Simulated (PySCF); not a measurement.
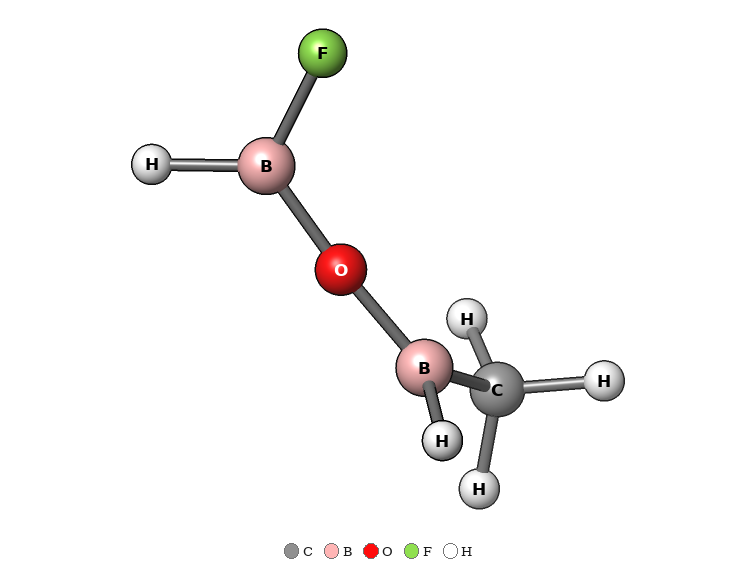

Ball-and-stick drawing of a structure.

The computed structure is the end point of a GFN2-xTB optimisation. No frequency run is at hand to confirm it as a minimum.

> Which formula does it have?

CH₅B₂FO, 10 atoms: 1 carbon, 5 hydrogen, 2 boron, 1 fluorine and 1 oxygen.

> How many bonds of each kind are drawn?

3 C–H, 2 B–O, 2 B–H, 1 C–B, 1 B–F.

> Give the symmetry (Schoenflies symbol).

C1.

The parts below concern this one geometry. Atoms keep their numbers from picture to picture.

**Dipole moment**

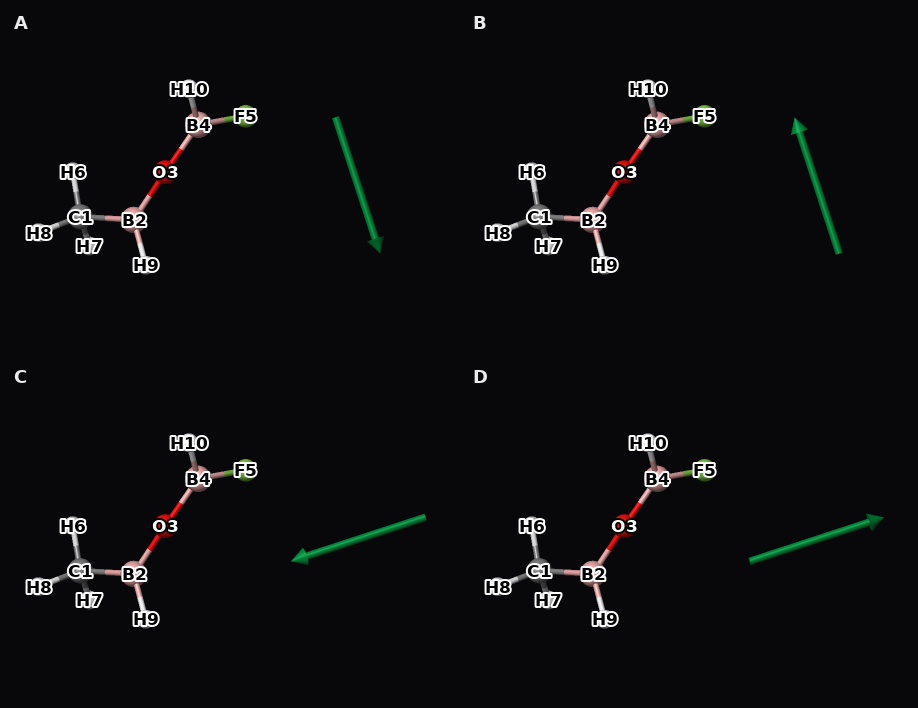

The same molecule four times, each with an arrow. No frequency run is at hand to confirm it as a minimum. Level of theory: PBE0/pcSseg-1, gas phase (PySCF 2.14.0).

> Which arrow points along the dipole moment, from the negative to the positive end?

C. The dipole moment is 1.40 D; it points from the side of F5 to the side of H8 (the outermost atoms at the two ends).

**Bond orders**

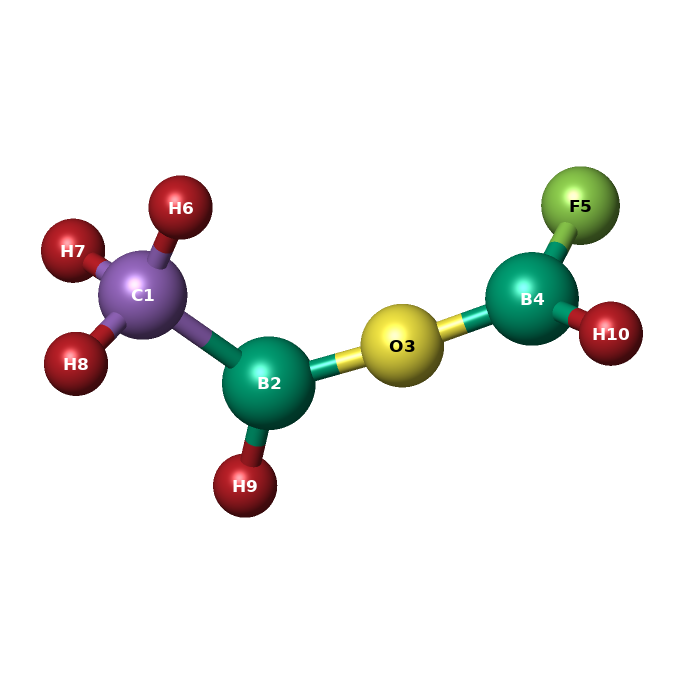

Every bond is drawn as one stick. No frequency run is at hand to confirm it as a minimum. Method: PBE0/pcSseg-1 (PySCF 2.14.0).

List the Mayer bond orders of C1–B2, C1–H6, C1–H7, C1–H8, B2–O3, B2–H9, O3–B4, B4–F5, B4–H10.

```tsv
bond	Mayer order	length (Å)
C1–B2	1.02	1.588
C1–H6	0.97	1.087
C1–H7	0.95	1.088
C1–H8	0.95	1.088
B2–O3	1.16	1.311
B2–H9	0.96	1.180
O3–B4	1.18	1.296
B4–F5	1.11	1.340
B4–H10	0.96	1.175
```

**NMR shielding**

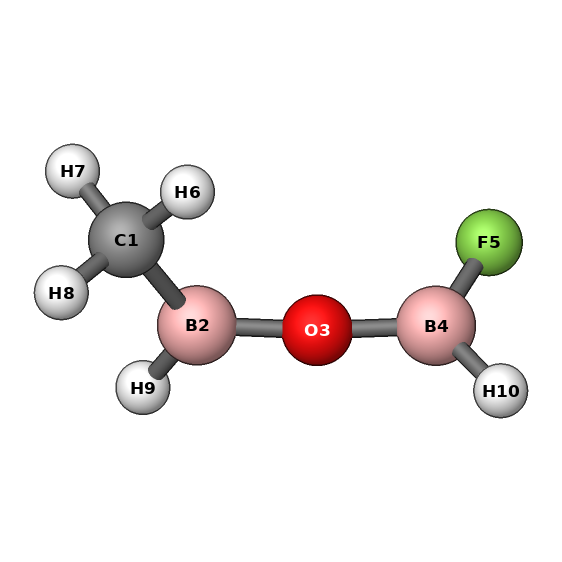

No frequency run is at hand to confirm it as a minimum. Properties computed with GIAO PBE0/pcSseg-1 NMR shielding, non-relativistic, gas phase (PySCF 2.14.0). Principal shieldings σ11 ≤ σ22 ≤ σ33, span Ω = σ33 − σ11, skew κ = 3(σiso − σ22)/Ω.

Give the shielding tensors of the O atoms.

```tsv
atom	σ11	σ22	σ33	σiso	Ω	κ
O3	18.0	59.7	131.2	69.6	113.2	0.26
```

Shieldings and span in ppm.

The geometry is semi-empirical. Around B such bond lengths and angles can be off by a tenth of an ångström or more and by several degrees, and values that hang on the shape move with them.

Time and hardware: the PBE0/pcSseg-1 NMR shielding run behind this (10 atoms in its input) took 7.6 s of wall time on one thread (processor not recorded).
